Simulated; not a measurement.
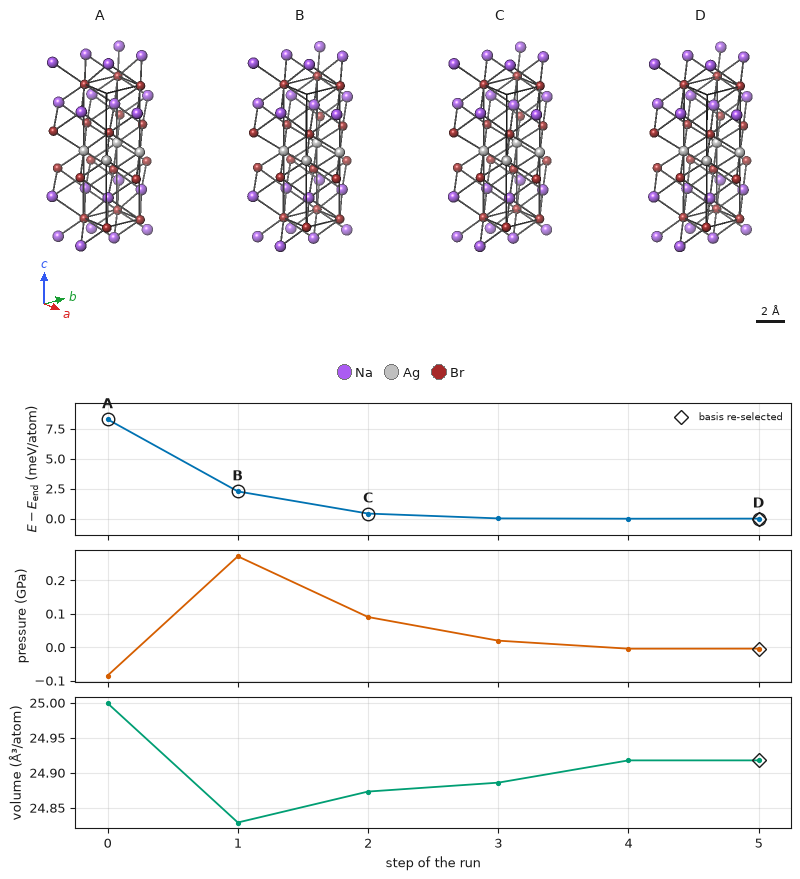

Frames of a relaxation of solid Na$_{2}$AgBr$_{3}$ (built on the Sn2GeTe3-164 type type), marked on the history of the run. A ball-and-stick model of the cell of the calculation, seen slightly off an axis.

Case: shaken.

The calculation used DFT, PBEsol, plane waves, PAW. (plane-wave cutoff 420 eV; k-point mesh 6 × 6 × 2; occupations fermi dirac; smearing width 0.05 eV; no spin polarisation; cell and atoms relaxed; force threshold 0.01 eV/Å; at most 120 steps)

> Describe the path.

The largest move relative to the cell is that of a Na atom, 0.12 Å roughly along [2 3 0]. Largest moves by element: Na 0.12 Å, Br 0.10 Å, Ag 0.04 Å. The drawn cell changes as follows: a 4.131 → 4.159 Å (+0.7 %), b 4.166 → 4.161 Å (−0.1 %), c 10.074 → 9.976 Å (−1.0 %), α 90.6° → 90.0°, β 89.6° → 90.0°; the volume changes by −0.3 %. Some distances before and after: Br–Na 3.139 → 2.955 Å, Br–Na 2.812 → 2.955 Å, Br–Na 2.834 → 2.958 Å, Ag–Br 2.959 → 2.853 Å. Bond angles that change, for instance: Br–Na–Br 173.6° → 179.9°, Na–Br–Na 174.9° → 180.0°, Br–Na–Br 95.5° → 90.6°. The space group (tolerance 0.01 Å) goes from P1 (No. 1) to P-3m1 (No. 164). The energy falls by 8.3 meV per atom in 4 accepted moves (5 points after the start). Largest force component: 0.23 eV/Å at the start, 0.0078 eV/Å at the end. Pressure: −0.08 GPa at the start and 0.00 GPa at the end. The SCF was repeated once at an unchanged geometry on a basis and grid sized afresh for the cell, which shifted the energy by less than 0.05 meV per atom at most. From step 0 to 1: a Br atom moves most (0.09 Å), volume −0.7 %, energy −6.0 meV per atom. From step 1 to 2: a Na atom moves most (0.05 Å), volume +0.2 %, energy −1.9 meV per atom. From step 2 to 5: a Br atom moves most (0.03 Å), volume +0.2 %, energy −0.4 meV per atom.

```tsv
step	E − E(0), meV/atom	largest force component, eV/Å	pressure, GPa	volume, Å³/atom	note
0	0.00	0.2262	-0.08	24.999	
1	-6.02	0.1080	0.27	24.829	
2	-7.87	0.0516	0.09	24.873	
3	-8.28	0.0171	0.02	24.886	
4	-8.30	0.0078	0.00	24.918	
5	-8.29	0.0078	0.00	24.918	same geometry, new basis
```

The PBEsol relaxation behind this (6 atoms in its input) took 46 s of wall time on 2 threads of Arm Neoverse V2, with a peak memory of 0.47 GiB. The command was `dft run input.yaml --threads 2 --pin off --max-ram 2211MiB --backend cpu --events-out ev --progress --plain --runs-dir out`. The host was shared with other jobs. The program was a development build.
